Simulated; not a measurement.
The plutonium ion Pu⁴⁵⁺ in the configuration [Kr] 4d10 5s2 5p1 (high spin). Computed with the in-house radial solver: scalar-relativistic Kohn-Sham, SCAN, spin-polarised, spherical densities, finite nucleus.

```
Z 94
configuration [Kr] 4d10 5s2 5p1
relativity scalar-relativistic
functional scan,scan
spin polarised
nucleus finite rms 5.8948 fm
c 137.035999084
```

Wanted: the number of electrons inside radius r (solid) and the radial density 4πr²ρ (dashed).

The count levels off at 49 electrons. Half of them lie within 0.160 bohr, 90 % within 0.423 bohr and 99 % within 0.695 bohr. The radial density has minima at 0.0167, 0.0726 and 0.210 bohr, where the count stands at 1.8, 10.9 and 29.0; these part the shells that the density resolves.

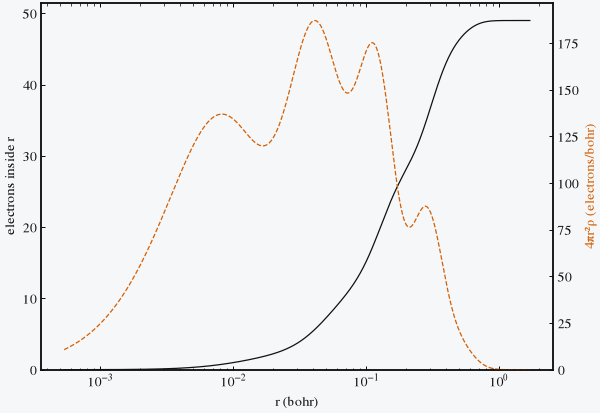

Run time: the run behind this took 0.31 s of wall time on one thread (processor not recorded).
